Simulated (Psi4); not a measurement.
# [H2PO3]− (SMILES O=[PH]([O-])O): M06-2X/6-311+G(d,p)

What is the energy change on altering one bond length of [H2PO3]− at M06-2X/6-311+G**? 

The calculation is run with Psi4 1.11.

2 further runs of the same task are left out: 1 that didn't finish, 1 set aside as unsound or not needed.

**1. The system as given**

[H2PO3]− has 6 atoms, charge -1, and is taken as a singlet. As SMILES, `O=[PH]([O-])O`. The shape is that of a GFN2-xTB optimisation. This is one conformer, not always the lowest.

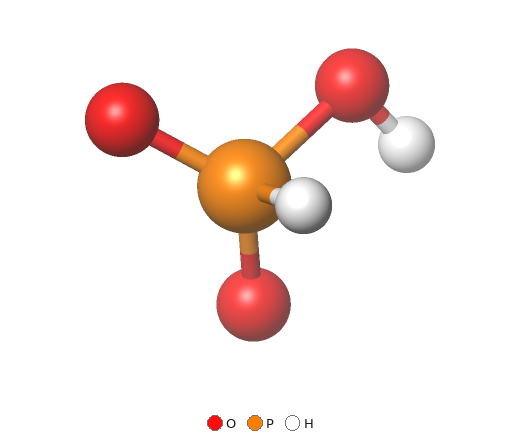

The structure, seen from a chosen angle (oxygen red, phosphorus orange, hydrogen white).

**2. Energy and forces at M06-2X/6-311+G(d,p)**

job.dat reads:

```
memory 1.6 GB

molecule geom {
  -1 1
  O      0.714860    -1.359840     0.938330
  P      0.227570    -0.367700    -0.042200
  O     -0.699720    -0.752210    -1.142740
  O     -0.483020     0.915680     0.752800
  H      1.319120     0.348530    -0.576460
  H     -1.078800     1.215540     0.070270
  symmetry c1
}

set basis 6-311+G**
set puream true
set e_convergence 1e-09
set d_convergence 1e-08
set scf_type pk
set dft_radial_points 99
set dft_spherical_points 590

energy_value, wavefunction = gradient("m06-2x", return_wfn=True)
oeprop(wavefunction, "LOWDIN_CHARGES", "WIBERG_LOWDIN_INDICES", "QUADRUPOLE", title="M06-2X")
print_variables()
```

Started as:

```console
psi4 -i job.dat -o job.out -n 1
```

job.out (excerpt; [...] marks lines left out):

```text
[...]
  Running in c1 symmetry.
[...]
  Nuclear repulsion =  185.893228689785616
[...]
  Multiplicity = 1
[...]
  Nalpha       = 21
  Nbeta        = 21
[...]
    Number of basis functions: 108
[...]
   @RKS iter   1:  -567.95814122977595   -1.48457e-01   9.49561e-03 ADIIS/DIIS
[...]
   @RKS iter  12:  -568.33598386632752   -3.86535e-12   3.38995e-09 DIIS
[...]
    Orbital Energies [Eh]
    ---------------------
    Doubly Occupied:
       1A    -77.910617     2A    -19.455128     3A    -19.373084
       4A    -19.369855     5A     -6.724209     6A     -4.843166
       7A     -4.841185     8A     -4.840901     9A     -0.987425
      10A     -0.899570    11A     -0.855688    12A     -0.474575
      13A     -0.387193    14A     -0.335984    15A     -0.304749
      16A     -0.255778    17A     -0.228836    18A     -0.189260
      19A     -0.166122    20A     -0.158541    21A     -0.147980
[...]
  @RKS Final Energy:  -568.33598386632752
   => Energetics <=
    Nuclear Repulsion Energy =            185.8932286897856159
    One-Electron Energy =               -1163.3119411263380698
    Two-Electron Energy =                 433.0466584590272419
    DFT Exchange-Correlation Energy =     -23.9639298888022942
    Empirical Dispersion Energy =           0.0000000000000000
    VV10 Nonlocal Energy =                  0.0000000000000000
    Total Energy =                       -568.3359838663275241
[...]
  -Total Gradient:
     Atom            X                  Y                   Z
    ------   -----------------  -----------------  -----------------
       1       -0.008494427609     0.007505039468    -0.015172884849
       2       -0.004657950740     0.000143941449    -0.001841421500
       3        0.009916859876    -0.002794881533     0.013793221942
       4       -0.001803136503     0.003406617872    -0.001111678145
       5       -0.004911613737     0.000016734632     0.003424231744
       6        0.009971274785    -0.008285212042     0.000933694713
[...]
 Multipole Moments:
 ------------------------------------------------------------------------------------
     Multipole            Electronic (a.u.)      Nuclear  (a.u.)        Total (a.u.)
 ------------------------------------------------------------------------------------
 L = 1.  Multiply by 2.5417464519 to convert [e a0] to [Debye]
 Dipole X            :         -0.0505979            0.0159717           -0.0346263
 Dipole Y            :         -0.9145226            2.1453519            1.2308293
 Dipole Z            :          0.2276599           -0.5163194           -0.2886595
 Magnitude           :                                                    1.2646992
 L = 2.  Multiply by 1.3450342976 to convert [e a0^2] to [Debye ang]
 Quadrupole XX       :        -74.4110332           48.3952353          -26.0157979
 Quadrupole XY       :         33.0333218          -32.9977613            0.0355604
[...]
```

Wall time 32 s (1 thread of AMD EPYC 9R45 (Zen 5), shared host); peak memory 0.59 GiB.

**3. The distorted shape**

input.json reads:

```json
{
 "schema_name": "qcschema_input",
 "schema_version": 1,
 "molecule": {
  "schema_name": "qcschema_molecule",
  "schema_version": 2,
  "symbols": ["O", "P", "O", "O", "H", "H"],
  "geometry": [2.22705547, -2.20641399, 2.81305009, 1.30621082, -0.33154111, 0.96011693, -1.32227916, -1.42147089, -2.15946563, -0.03660966, 2.0936956, 2.4624492, 3.36894137, 1.02193743, -0.04948815, -1.16247069, 2.66034888, 1.17265443],
  "molecular_charge": -1,
  "molecular_multiplicity": 1,
  "fix_symmetry": "c1"
 },
 "driver": "gradient",
 "model": {
  "method": "m06-2x",
  "basis": "6-311+G**"
 },
 "keywords": {
  "reference": "rks",
  "puream": true,
  "e_convergence": 1e-09,
  "d_convergence": 1e-08,
  "scf_type": "pk",
  "dft_radial_points": 99,
  "dft_spherical_points": 590,
  "scf_properties": ["MULLIKEN_CHARGES", "QUADRUPOLE", "DIPOLE"]
 }
}
```

Started as:

```console
psi4 --qcschema input.json -n 1 --memory 1600MB
```

stdout (excerpt; [...] marks lines left out):

```text
[...]
  Running in c1 symmetry.
[...]
  Nuclear repulsion =  165.714716881976756
[...]
  Multiplicity = 1
[...]
  Nalpha       = 21
  Nbeta        = 21
[...]
    Number of basis functions: 108
[...]
   @RKS iter   1:  -567.65934444567517   -4.99342e-01   1.03699e-02 DIIS/ADIIS
[...]
   @RKS iter  16:  -568.18124596717234   -7.61702e-12   7.39126e-09 DIIS
[...]
  @RKS Final Energy:  -568.18124596717234
   => Energetics <=
    Nuclear Repulsion Energy =            165.7147168819767558
    One-Electron Energy =               -1122.0952650910476223
    Two-Electron Energy =                 412.0408404671785547
    DFT Exchange-Correlation Energy =     -23.8415382252800327
    Empirical Dispersion Energy =           0.0000000000000000
    VV10 Nonlocal Energy =                  0.0000000000000000
    Total Energy =                       -568.1812459671723445
[...]
 Multipole Moments:
 ------------------------------------------------------------------------------------
     Multipole            Electronic (a.u.)      Nuclear  (a.u.)        Total (a.u.)
 ------------------------------------------------------------------------------------
 L = 1.  Multiply by 2.5417464519 to convert [e a0] to [Debye]
 Dipole X            :          0.6737459            0.1025153            0.7762612
 Dipole Y            :         -0.5909310            2.1812381            1.5903072
 Dipole Z            :          1.1275026           -0.4136065            0.7138962
 Magnitude           :                                                    1.9082206
 L = 2.  Multiply by 1.3450342976 to convert [e a0^2] to [Debye ang]
 Quadrupole XX       :        -99.7949635           71.8174671          -27.9774964
 Quadrupole XY       :         20.7302805          -21.5172934           -0.7870129
[...]
  -Total Gradient:
     Atom            X                  Y                   Z
    ------   -----------------  -----------------  -----------------
       1       -0.003221799934     0.009580177344    -0.006117455562
       2        0.059996766436     0.021882406049     0.064267076149
       3       -0.066530897902    -0.035905666195    -0.080354402557
       4       -0.003459939783     0.012805730745     0.009778153392
       5       -0.001750011285     0.001338163557     0.008688428969
       6        0.015001311446    -0.009613895312     0.003671072096
[...]
```

The result, in JSON:

```text
{
 "driver": "gradient",
 "model": {
  "method": "m06-2x",
  "basis": "6-311+G**"
 },
 "success": true,
 "return_result": [-0.0032217999335693304, 0.009580177343581436, -0.006117455561818516, 0.05999676643634416, 0.02188240604865056, 0.0642670761494538, -0.06653089790180988, -0.03590566619506478, -0.080354402557235, -0.003459939783362516, 0.012805730745492464, 0.009778153392245692, -0.0017500112847482624, 0.0013381635567753514, 0.008688428968979721, 0.015001311445668741, -0.009613895311652652, 0.003671072095619274],
 "properties": {
  "calcinfo_nbasis": 108,
  "calcinfo_nmo": 108,
  "calcinfo_nalpha": 21,
  "calcinfo_nbeta": 21,
  "calcinfo_natom": 6,
  "nuclear_repulsion_energy": 165.71471688197676,
  "return_energy": -568.1812459671723,
  "return_gradient": [-0.0032217999335693304, 0.009580177343581436, -0.006117455561818516, 0.05999676643634416, 0.02188240604865056, 0.0642670761494538, -0.06653089790180988, -0.03590566619506478, -0.080354402557235, -0.003459939783362516, 0.012805730745492464, 0.009778153392245692, -0.0017500112847482624, 0.0013381635567753514, 0.008688428968979721, 0.015001311445668741, -0.009613895311652652, 0.003671072095619274],
  "scf_one_electron_energy": -1122.0952650910476,
  "scf_two_electron_energy": 412.04084046717855,
  "scf_xc_energy": -23.841538225280033,
  "scf_dipole_moment": [0.7762611511160495, 1.590307157327764, 0.7138961566425039],
  "scf_total_energy": -568.1812459671723,
  "scf_total_gradient": [-0.0032217999335693304, 0.009580177343581436, -0.006117455561818516, 0.05999676643634416, 0.02188240604865056, 0.0642670761494538, -0.06653089790180988, -0.03590566619506478, -0.080354402557235, -0.003459939783362516, 0.012805730745492464, 0.009778153392245692, -0.0017500112847482624, 0.0013381635567753514, 0.008688428968979721, 0.015001311445668741, -0.009613895311652652, 0.003671072095619274],
  "scf_iterations": 16
 }
}
```

Wall time 36 s (1 thread of AMD EPYC 9R45 (Zen 5), shared host); peak memory 0.59 GiB.

**4. Outcome**

At M06-2X/6-311+G**:

| quantity | value |
| --- | --- |
| first shape: total energy | -568.33598 Eh |
| first shape: HOMO energy | -4.03 eV |
| first shape: LUMO energy | 4.14 eV |
| first shape: HOMO–LUMO gap (to an unbound level, set by the basis) | 8.17 eV |
| first shape: largest force on an atom | 0.974 eV/Å |
| distorted shape: total energy | -568.18125 Eh |
| distorted shape: HOMO energy | -2.99 eV |
| distorted shape: LUMO energy | 3.84 eV |
| distorted shape: HOMO–LUMO gap (to an unbound level, set by the basis) | 6.83 eV |
| distorted shape: largest force on an atom | 5.673 eV/Å |
| energy change with the P2–O3 bond stretched from 1.490 to 2.234 Å | 4.211 eV |

In words: With the P2–O3 bond stretched from 1.490 to 2.234 Å the energy rises by 4.21 eV (97 kcal/mol). The first shape isn't relaxed at this level, so the change isn't measured from a minimum. The largest force (first shape) is 0.97 eV/Å: the shape isn't a stationary point for this species at this level.
